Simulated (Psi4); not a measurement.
## Excited-state calculation, with input and output: ZnHClO (part 1 of 2)

The run: excited-state calculation of ZnHClO. Method and program: EOM-CCSD/LANL2DZ, RHF, core potentials LANL2DZ (Psi4 1.11).

The geometry comes from this level: PBE0-D4/def2-TZVP.

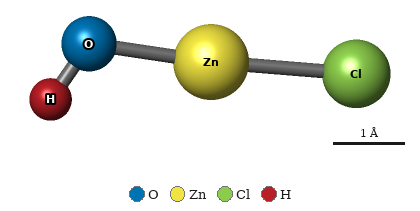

The structure (ball-and-stick view, seen at a tilt). Sticks mark near contacts.

The input (job.py):
```python
import psi4

psi4.set_memory('1600 MB')
psi4.set_num_threads(1)
psi4.core.set_output_file('psi4.out', False)

molecule = psi4.geometry("""
0 1
O     -0.716000     0.885400    -0.620700
Zn     0.441300    -0.155500     0.214300
Cl     1.897200    -1.276500     1.196100
H     -1.567100     0.486300    -0.810000
units angstrom
symmetry c1
""")

psi4.set_options({
    'reference': 'rhf',
    'scf_type': 'pk',
    'num_frozen_docc': 0,
    'roots_per_irrep': [3],
    'diis': False,
    'maxiter': 60,
})

E, wfn = psi4.energy('eom-ccsd/LANL2DZ', return_wfn=True)
print(f'eom-ccsd/LANL2DZ energy: {E:.10f} Eh')
```

Hardware: 1 thread of Intel Xeon (Granite Rapids), 64 GiB of memory available, shared host.

Launched with:
```bash
python job.py
```

Log:
```
=> Loading Basis Set <=

    Name: LANL2DZ
    Role: ORBITAL
    Keyword: BASIS

    !!!  WARNING: ECP capability is in beta. Please check occupations closely.  !!!

         ---------------------------------------------------------
                                   SCF
                              RHF Reference
                        1 Threads,   1525 MiB Core
         ---------------------------------------------------------

  ==> Geometry <==

    Molecular point group: c1
    Full point group: C1

    Geometry (in Angstrom), charge = 0, multiplicity = 1:

       Center              X                  Y                   Z               Mass
    ------------   -----------------  -----------------  -----------------  -----------------
         O           -1.419387400117     1.229890650036    -1.007081314137    15.994914619570
         ZN          -0.262087400117     0.188990650036    -0.172081314137    63.929142010000
         CL           1.193812599883    -0.932009349964     0.809718685863    34.968852682000
         H           -2.270487400117     0.830790650036    -1.196381314137     1.007825032230

  Running in c1 symmetry.

  Rotational constants: A =     23.81400  B =      0.08827  C =      0.08795 [cm^-1]
  Rotational constants: A = 713925.79312  B =   2646.32155  C =   2636.54861 [MHz]
  Nuclear repulsion =   65.769598034130937

  Charge       = 0
  Multiplicity = 1
  Electrons    = 28
  Nalpha       = 14
  Nbeta        = 14

  ==> Algorithm <==

  SCF Algorithm Type is PK.
  DIIS disabled.
  MOM disabled.
  Fractional occupation disabled.
  Guess Type is SAD.
  Energy threshold   = 1.00e-08
  Density threshold  = 1.00e-08
  Integral threshold = 1.00e-12

  ==> Primary Basis <==

  Basis Set: LANL2DZ
    Blend: LANL2DZ
    Number of shells: 17
    Number of basis functions: 39
    Number of Cartesian functions: 39
    Spherical Harmonics?: false
    Max angular momentum: 2

  Core potential: LANL2DZ
    Number of shells: 7
    Number of ECP primitives: 34
    Number of ECP core electrons: 28
    Max angular momentum: 3

  ==> Integral Setup <==

  Using in-core PK algorithm.
   Calculation information:
      Number of atoms:                   4
      Number of AO shells:              17
      Number of primitives:             35
      Number of atomic orbitals:        39
      Number of basis functions:        39

      Integral cutoff                 1.00e-12
      Number of threads:                 1

  Performing in-core PK
  Using 609180 doubles for integral storage.
  We computed 11525 shell quartets total.
  Whereas there are 11781 unique shell quartets.

  ==> DiskJK: Disk-Based J/K Matrices <==

    J tasked:                  Yes
    K tasked:                  Yes
    wK tasked:                  No
    Memory [MiB]:             1144
    Schwarz Cutoff:          1E-12

  Minimum eigenvalue in the overlap matrix is 2.4753488509E-02.
  Reciprocal condition number of the overlap matrix is 5.9458409933E-03.
    Using symmetric orthogonalization.

  ==> Pre-Iterations <==

  SCF Guess: Superposition of Atomic Densities via on-the-fly atomic UHF (no occupation information).

   -------------------------
    Irrep   Nso     Nmo
   -------------------------
     A         39      39
   -------------------------
    Total      39      39
   -------------------------

  ==> Iterations <==

                        Total Energy        Delta E     RMS |[F,P]|

   @RHF iter SAD:  -151.20695683113308   -1.51207e+02   0.00000e+00
   @RHF iter   1:  -153.57597217253468   -2.36902e+00   1.46227e-02 ADIIS
   @RHF iter   2:  -153.66165010315223   -8.56779e-02   1.09710e-02 ADIIS
   @RHF iter   3:  -153.72487478500025   -6.32247e-02   3.96724e-03 ADIIS
   @RHF iter   4:  -153.72923849203420   -4.36371e-03   3.05767e-03 ADIIS
   @RHF iter   5:  -153.73466279792035   -5.42431e-03   5.81944e-04 ADIIS
   @RHF iter   6:  -153.73477645175740   -1.13654e-04   4.38157e-04 ADIIS
   @RHF iter   7:  -153.73488973017049   -1.13278e-04   6.85684e-05
   @RHF iter   8:  -153.73489384240028   -4.11223e-06   4.44958e-05
   @RHF iter   9:  -153.73489506636710   -1.22397e-06   3.28000e-05
   @RHF iter  10:  -153.73489550888829   -4.42521e-07   2.38054e-05
   @RHF iter  11:  -153.73489569995402   -1.91066e-07   1.81037e-05
   @RHF iter  12:  -153.73489579374865   -9.37946e-08   1.35390e-05
   @RHF iter  13:  -153.73489584339299   -4.96443e-08   1.03272e-05
   @RHF iter  14:  -153.73489587076654   -2.73735e-08   7.79871e-06
   @RHF iter  15:  -153.73489588617170   -1.54052e-08   5.94656e-06
   @RHF iter  16:  -153.73489589493809   -8.76639e-09   4.51021e-06
   @RHF iter  17:  -153.73489589995452   -5.01643e-09   3.43824e-06
   @RHF iter  18:  -153.73489590283569   -2.88117e-09   2.61404e-06
   @RHF iter  19:  -153.73489590449367   -1.65798e-09   1.99291e-06
   @RHF iter  20:  -153.73489590544924   -9.55566e-10   1.51743e-06
   @RHF iter  21:  -153.73489590600087   -5.51637e-10   1.15716e-06
   @RHF iter  22:  -153.73489590631931   -3.18437e-10   8.81931e-07
   @RHF iter  23:  -153.73489590650340   -1.84087e-10   6.72750e-07
   @RHF iter  24:  -153.73489590660992   -1.06525e-10   5.13070e-07
   @RHF iter  25:  -153.73489590667151   -6.15898e-11   3.91489e-07
   @RHF iter  26:  -153.73489590670729   -3.57829e-11   2.98700e-07
   @RHF iter  27:  -153.73489590672801   -2.07194e-11   2.27973e-07
   @RHF iter  28:  -153.73489590674023   -1.22213e-11   1.73993e-07
   @RHF iter  29:  -153.73489590674689   -6.65068e-12   1.32820e-07
   @RHF iter  30:  -153.73489590675098   -4.09273e-12   1.01392e-07
   @RHF iter  31:  -153.73489590675325   -2.27374e-12   7.74091e-08
   @RHF iter  32:  -153.73489590675464   -1.39266e-12   5.91008e-08
   @RHF iter  33:  -153.73489590675544   -7.95808e-13   4.51257e-08
   @RHF iter  34:  -153.73489590675584   -3.97904e-13   3.44559e-08
   @RHF iter  35:  -153.73489590675618   -3.41061e-13   2.63099e-08
   @RHF iter  36:  -153.73489590675641   -2.27374e-13   2.00901e-08
   @RHF iter  37:  -153.73489590675649   -8.52651e-14   1.53409e-08
   @RHF iter  38:  -153.73489590675641    8.52651e-14   1.17145e-08
   @RHF iter  39:  -153.73489590675646   -5.68434e-14   8.94536e-09
  Energy and wave function converged.

  ==> Post-Iterations <==

    Orbital Energies [Eh]
    ---------------------

    Doubly Occupied:

       1A    -20.530193     2A     -1.297885     3A     -1.064150
       4A     -0.882577     5A     -0.881715     6A     -0.870422
       7A     -0.870388     8A     -0.868180     9A     -0.626734
      10A     -0.508520    11A     -0.482182    12A     -0.479330
      13A     -0.455380    14A     -0.453149

    Virtual:

      15A      0.046158    16A      0.066241    17A      0.069252
      18A      0.114196    19A      0.204416    20A      0.213677
      21A      0.325431    22A      0.460920    23A      0.566428
      24A      0.890491    25A      0.905924    26A      0.984573
      27A      0.991766    28A      1.019407    29A      1.073239
      30A      1.294876    31A      1.613756    32A      1.615935
      33A      1.688150    34A      1.741254    35A      1.801234
      36A      1.966569    37A      3.118305    38A      8.211756
      39A     15.138055

    Final Occupation by Irrep:
              A
    DOCC [    14 ]
    NA   [    14 ]
    NB   [    14 ]

  @RHF Final Energy:  -153.73489590675646

   => Energetics <=

    Nuclear Repulsion Energy =             65.7695980341309365
    One-Electron Energy =                -378.4673777138823425
    Two-Electron Energy =                 158.9628837729949566
    Total Energy =                       -153.7348959067564635

Computation Completed

Properties will be evaluated at   0.000000,   0.000000,   0.000000 [a0]

Properties computed using the SCF density matrix

 Multipole Moments:

 ------------------------------------------------------------------------------------
     Multipole            Electronic (a.u.)      Nuclear  (a.u.)        Total (a.u.)
 ------------------------------------------------------------------------------------

 L = 1.  Multiply by 2.5417464519 to convert [e a0] to [Debye]
 Dipole X            :         14.9753586          -15.9000558           -0.9246973
 Dipole Y            :        -12.4183800           12.1202086           -0.2981713
 Dipole Z            :         10.4217335          -10.6769088           -0.2551753
 Magnitude           :                                                    1.0045325

 ------------------------------------------------------------------------------------

	total time  =          1 seconds =       0.02 minutes
 MINTS: Wrapper to libmints.

   Calculation information:
      Number of threads:                 1
      Number of atoms:                   4
      Number of AO shells:              17
      Number of SO shells:              17
      Number of primitives:             35
      Number of atomic orbitals:        39
      Number of basis functions:        39

      Number of irreps:                  1
      Integral cutoff                 1.00e-12
      Number of functions per irrep: [  39 ]

 OEINTS: Overlap, kinetic, potential, dipole, and quadrupole integrals
         stored in file 35.

      Computing two-electron integrals...done
      Computed 280652 non-zero two-electron integrals.
        Stored in file 33.

	Wfn Parameters:
	--------------------
	Wavefunction         = CCSD
	Number of irreps     = 1
	Number of MOs        = 39
	Number of active MOs = 39
	AO-Basis             = NONE
	Semicanonical        = false
	Reference            = RHF
	Print Level          = 1

	IRREP	# MOs	# FZDC	# DOCC	# SOCC	# VIRT	# FZVR
	-----	-----	------	------	------	------	------
	 A	   39	    0	    14	    0	    25	    0
	Transforming integrals...
	IWL integrals will be deleted.
	(OO|OO)...
	Presorting SO-basis two-electron integrals.
	Sorting File: SO Ints (nn|nn) nbuckets = 1
	Constructing frozen core operators
	Starting first half-transformation.
	Sorting half-transformed integrals.
	First half integral transformation complete.
	Starting second half-transformation.
	Two-electron integral transformation complete.
	(OO|OV)...
	Starting second half-transformation.
	Two-electron integral transformation complete.
	(OO|VV)...
	Starting second half-transformation.
	Two-electron integral transformation complete.
	(OV|OO)...
	Starting first half-transformation.
	Sorting half-transformed integrals.
	First half integral transformation complete.
	Starting second half-transformation.
	Two-electron integral transformation complete.
	(OV|OV)...
	Starting second half-transformation.
	Two-electron integral transformation complete.
	(OV|VV)...
	Starting second half-transformation.
	Two-electron integral transformation complete.
	(VV|OO)...
	Starting first half-transformation.
	Sorting half-transformed integrals.
	First half integral transformation complete.
	Starting second half-transformation.
	Two-electron integral transformation complete.
	(VV|OV)...
	Starting second half-transformation.
	Two-electron integral transformation complete.
	(VV|VV)...
	Starting second half-transformation.
	Two-electron integral transformation complete.
	Frozen core energy     =      0.00000000000000

	Size of irrep 0 of <ab|cd> integrals:      0.391 (MW) /      3.125 (MB)
	Total:                                     0.391 (MW) /      3.125 (MB)

	Size of irrep 0 of <ia|bc> integrals:      0.219 (MW) /      1.750 (MB)
	Total:                                     0.219 (MW) /      1.750 (MB)

	Size of irrep 0 of tijab amplitudes:       0.122 (MW) /      0.980 (MB)
	Total:                                     0.122 (MW) /      0.980 (MB)

	Nuclear Rep. energy          =     65.76959803413094
	SCF energy                   =   -153.73489590675646
	One-electron energy          =   -378.46737892729965
	Two-electron energy          =    158.96288498641215
	Reference energy             =   -153.73489590675655

	total time  =          0 seconds =       0.00 minutes
            **************************
            *                        *
            *        CCENERGY        *
            *                        *
            **************************

    Nuclear Rep. energy (wfn)     =   65.769598034130937
    SCF energy          (wfn)     = -153.734895906756464
    Reference energy    (file100) = -153.734895906756549

    Input parameters:
    -----------------
    Wave function   =     CCSD
    Reference wfn   =     RHF
    Brueckner       =     No
    Memory (Mbytes) =     1600.0
    Maxiter         =     60
    R_Convergence   =     1.0e-07
    E_Convergence   =     1.0e-06
    Restart         =     Yes
    DIIS            =     No
    AO Basis        =     NONE
    ABCD            =     NEW
    Cache Level     =     2
    Cache Type      =     LOW
    Print Level     =     1
    Num. of threads =     1
    # Amps to Print =     10
    Print MP2 Amps? =     No
    Analyze T2 Amps =     No
    Print Pair Ener =     No
    Local CC        =     No
    SCS-MP2         =     False
    SCSN-MP2        =     False
    SCS-CCSD        =     False
```

Cost: the Psi4 run behind this (4 atoms in its input) took 11 s (wall time) on one thread of Intel Xeon 6975P-C (Granite Rapids). The machine was shared, so the time is rough.
